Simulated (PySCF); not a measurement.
# C₅H₇BCl₂ (SMILES C=C(/C=C/C)B(Cl)Cl): what the fields show

```xyz
15

C     1.8837   -1.4999    0.3627
C     1.1944   -0.3805    0.0791
C    -0.2583   -0.4787   -0.0638
C    -1.1231    0.5293    0.0117
C    -2.5984    0.3694   -0.1098
B     1.9766    0.9561   -0.1637
Cl    1.4171    2.1677   -1.2497
Cl    3.5070    1.2119    0.5849
H     1.3920   -2.4525    0.4774
H     2.9529   -1.4939    0.4853
H    -0.6382   -1.4844   -0.1977
H    -0.7779    1.5397    0.1791
H    -3.0890    0.7099    0.8018
H    -2.9731    0.9816   -0.9294
H    -2.8701   -0.6677   -0.2898
```

Geometry: GFN2-xTB.

Method: PBE0/def2-SVPD, SCF density, gas phase (PySCF 2.14.0).

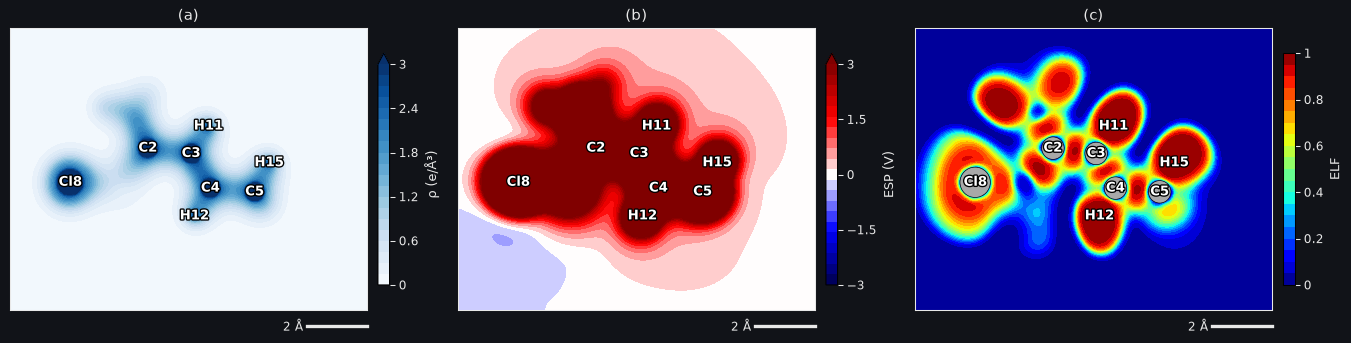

Figure 1. (a) total electron density; (b) molecular electrostatic potential; (c) ELF on the plane of atoms C3, C4 and H12. Grey discs cover the atomic cores in the ELF map.

### What does the map show?

The plane passes through C, Cl and H nuclei. C–C (1.33 Å): ρ at the midpoint is about 2.3 e/Å³; the ELF peaks at about 0.95 between the atoms (a multiple bond). C–H (1.08 Å): ρ is about 2 e/Å³ halfway; the ELF climbs to about 1 towards the hydrogen, as it does in any bond to H; an ordinary covalent bond to hydrogen. C–C (1.46 Å): the density is about 1.8 e/Å³ at the midpoint; the ELF peaks at about 0.95 between the atoms; localised, covalent bonding. The ELF also peaks beside Cl8, away from the bonds: lone-pair regions. In this plane, outside the dense part of the molecule, the potential is most negative (−0.5 V) near Cl8.

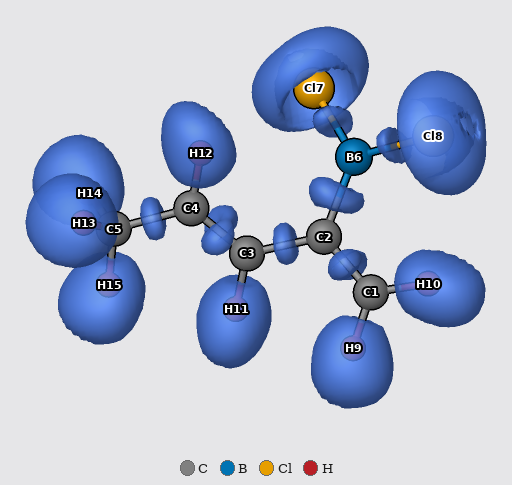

Figure 2. Isosurface of the electron localisation function at 0.85 (blue), seen across its widest extent. Only the valence region is drawn (cores and ρ < 0.01 e/Å³ removed).

### Describe the localisation domains.

The ELF exceeds this value in one region between bonded B–C atoms (shared pairs), two regions between bonded B–Cl atoms (shared pairs), four regions between bonded C–C atoms (shared pairs), seven regions around hydrogen nuclei and two rings or bowls of non-bonding electrons around Cl.


 C–B (1.57 Å): the ELF peaks at about 1 between the atoms (a shared electron pair).

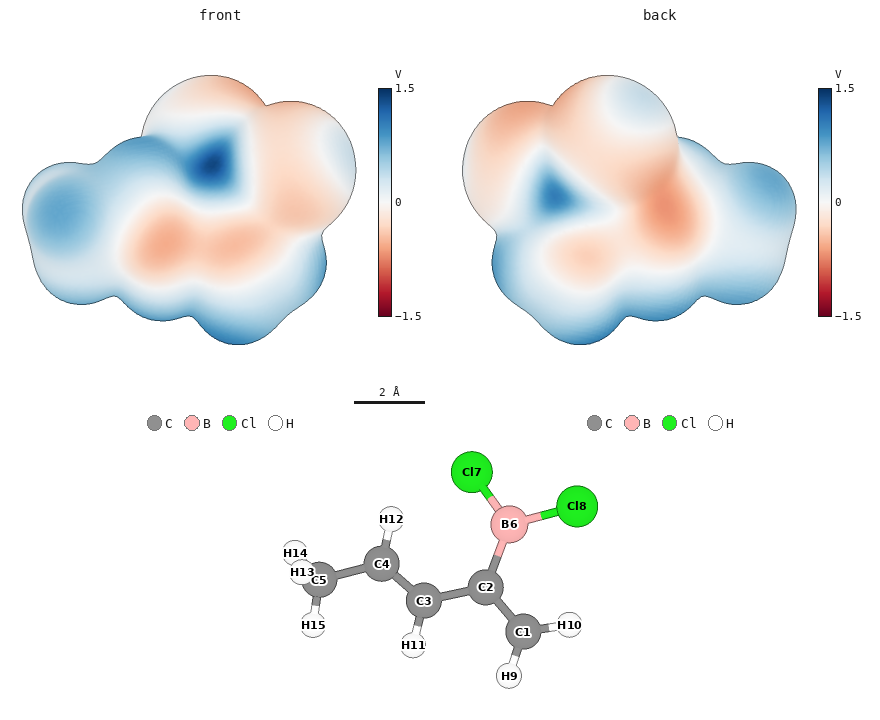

Figure 3. The electrostatic potential painted on the density surface at 0.002 e/bohr³, seen from the front and from behind; red is negative and blue positive. The bare structure is drawn below in the same view.

### Where is the surface potential most negative and most positive?

The most negative region (about −0.6 V) lies over C3, C4 and Cl7, the most positive (about +1.2 V) over B6. Cl7 shows a σ-hole: about +0.3 V at the tip opposite its bond, against about −0.3 V on its flanks. Cl8 shows a σ-hole: about +0.3 V at the tip opposite its bond, against about −0.2 V on its flanks.

### What dipole moment does the calculation give?

Its dipole moment is 1.75 D.

The TDDFT PBE0/def2-SVPD run behind this (15 atoms in its input) took 45 s (wall time) on one thread of Intel Xeon Platinum 8488C, with a peak memory of 0.92 GiB. The host was shared with other jobs.
